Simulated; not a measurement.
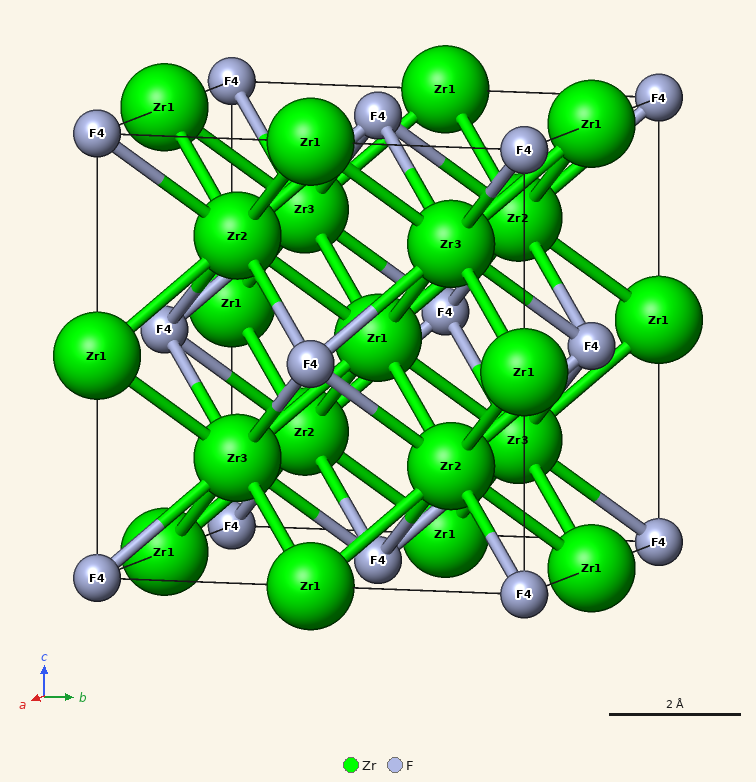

Fig. 1: The structure as given in the input (ball-and-stick view of the cell 4 times as large as that of the calculation, set on its symmetry axes, seen slightly off an axis; atoms are numbered from 1 in the order of the input).

**Run report: Zr₃F, single-point calculation**

- system: Zr₃F (Fm-3m, 4 atoms in the cell)
- method: DFT, PBE, plane waves, PAW

The structure was made by swapping elements on the sites of another compound; it need not be a known phase. The run did not end well. Figures and captions count atoms from 1; the log counts them from 0 in places.

## Input file
```yaml
crystal:
  lattice:
    - [0.0, 3.4231450988, 3.4231450988]
    - [3.4231450988, 0.0, 3.4231450988]
    - [3.4231450988, 3.4231450988, 0.0]
  atoms:
    - { symbol: Zr, position: [0.5, 0.5, 0.5] }
    - { symbol: Zr, position: [0.25, 0.25, 0.25] }
    - { symbol: Zr, position: [0.75, 0.75, 0.75] }
    - { symbol: F, position: [0.0, 0.0, 0.0] }
basis:
  ecutwfc: 420
kpoints:
  mp_grid: { grid: [12, 12, 12] }
hamiltonian:
  xc: pbe
scf:
  occupations: { method: gaussian, width: 0.1 }
  mixing: { algorithm: anderson, beta: 0.95, ndim: 1, preconditioner: none }
  max_iter: 80
output:
  forces: true
  eigenvalues: true
  stress: true
```

Hardware: 1 thread of Arm Neoverse V2, 112 GiB of memory available, shared host.

Launch command:
```bash
dft run input.yaml --threads 1 --pin off --max-ram 2560MiB --backend cpu --events-out ev --progress --plain --runs-dir out
```

## What the program printed
```
Engine: dft, aarch64-unknown-linux-gnu
Pseudopotentials: kind: paw
Pseudopotential: Zr, paw, valence charge 12, recommended cutoff 420 eV (normal), Zr.paw
Pseudopotential: F, paw, valence charge 7, recommended cutoff 420 eV (normal), F.paw
Functional definition: PBE
  parameter kappa = 0.804
  parameter beta = 0.06672455060314922
  exchange = pbe_x(kappa = kappa, mu = beta*pi^2/3)
  correlation = pbe_c(beta = beta)
Crystal: 4 atoms, lattice volume = 80.224 Å³
Basis set: ecut = 420 eV, 1471 PW (Γ), exchange–correlation on 72×72×72 points (8 copies of the dense FFT grid, shifted against one another)
Bands: 26, of which v1, the nominal top of the filled ones, is band 22 counted from 1 (21 counted from 0)
Symmetry: 48 space group operations
Space group: Fm-3m (ITA 225), of the structure as read, at distance tolerance 4.3e-5 Å
k-points: 72 of 1728
Non-local potential: Zr, projectors of the file, l = 0: 3, l = 1: 2, l = 2: 2, l = 3: 2
Non-local potential: F, projectors of the file, l = 0: 2, l = 1: 2, l = 2: 1
PAW form: soft (Blöchl's): semilocal exchange-correlation on the pseudo side does not see the compensation charge
PAW one-centre angular grid: Zr, 590 points (default); XC on 64 Gauss nodes
PAW one-centre angular grid: F, 110 points (default); XC on 64 Gauss nodes
Initial density: superposition of atomic densities (neutral atoms: chi_scale 0, normalization atom), corrected by the library's trained network
Initial wavefunctions: pseudopotential atomic-orbital guess
Functional: x = pbe(κ = 0.804, μ = 0.2195149727645171), c = pbe(β = 0.06672455060314922)
SCF iter   1: F=—  HF=-13356.887134 eV  |F-HF|=—  |Δ(HF+E_count)|=         —  Δρ=4.60e-3  dr2=2.10e-2  ethr=1.77e-3  ⟨swp⟩=4.2  Hψ=7520  notcnv=0
SCF iter   2: F=—  HF=-13356.913809 eV  |F-HF|=—  |Δ(HF+E_count)|=   2.67e-2  Δρ=9.95e-3  dr2=1.50e-1  ethr=4.89e-5  ⟨swp⟩=2.5  Hψ=4188  notcnv=0  defer=5
SCF iter   3: F=—  HF=-13357.298469 eV  |F-HF|=—  |Δ(HF+E_count)|=   3.85e-1  Δρ=3.85e-2  dr2=2.47e0  ethr=4.89e-5  ⟨swp⟩=3.3  Hψ=4786  notcnv=0  defer=5
SCF iter   4: F=—  HF=-13363.020146 eV  |F-HF|=—  |Δ(HF+E_count)|=    5.72e0  Δρ=1.35e-1  dr2=2.85e1  ethr=4.89e-5  ⟨swp⟩=4.3  Hψ=6678  notcnv=0  defer=6
SCF iter   5: F=—  HF=-13423.314970 eV  |F-HF|=—  |Δ(HF+E_count)|=    6.03e1  Δρ=4.24e-1  dr2=2.96e2  ethr=4.89e-5  ⟨swp⟩=6.6  Hψ=10360  notcnv=1  defer=1
SCF iter   6: F=—  HF=-13885.951905 eV  |F-HF|=—  |Δ(HF+E_count)|=    4.63e2  Δρ=1.13e0  dr2=2.01e3  ethr=4.89e-5  ⟨swp⟩=16.3  Hψ=20001  notcnv=2  defer=56
SCF iter   7: F=—  HF=-16057.857407 eV  |F-HF|=—  |Δ(HF+E_count)|=    2.17e3  Δρ=2.36e0  dr2=8.51e3  ethr=4.89e-5  ⟨swp⟩=34.1  Hψ=60211  notcnv=0  defer=108
SCF iter   8: F=—  HF=-20262.545729 eV  |F-HF|=—  |Δ(HF+E_count)|=    4.20e3  Δρ=2.76e0  dr2=1.08e4  ethr=4.89e-5  ⟨swp⟩=46.0  Hψ=82958  notcnv=425  defer=148
```

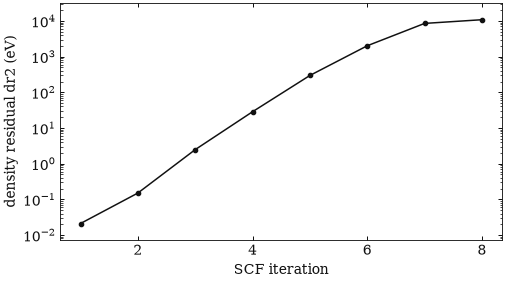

Fig. 2: Convergence of the self-consistent field: density residual dr2 against the SCF iteration. The run ended after 8 iterations.

## What the run reported

```json
{"quantity": "outcome", "value": "stopped at the time limit"}
{"quantity": "space group (tolerance 0.01 Å)", "value": "Fm-3m (225)"}
{"quantity": "wall time", "value": "45 s"}
{"quantity": "peak memory", "value": "0.36 GiB"}
```

## Diagnosis

A setting was made wrong on purpose: mixing far too strong (`scf.mixing`). Undamped mixing lets the charge slosh. The run was cut off by its time limit, so the output is incomplete.
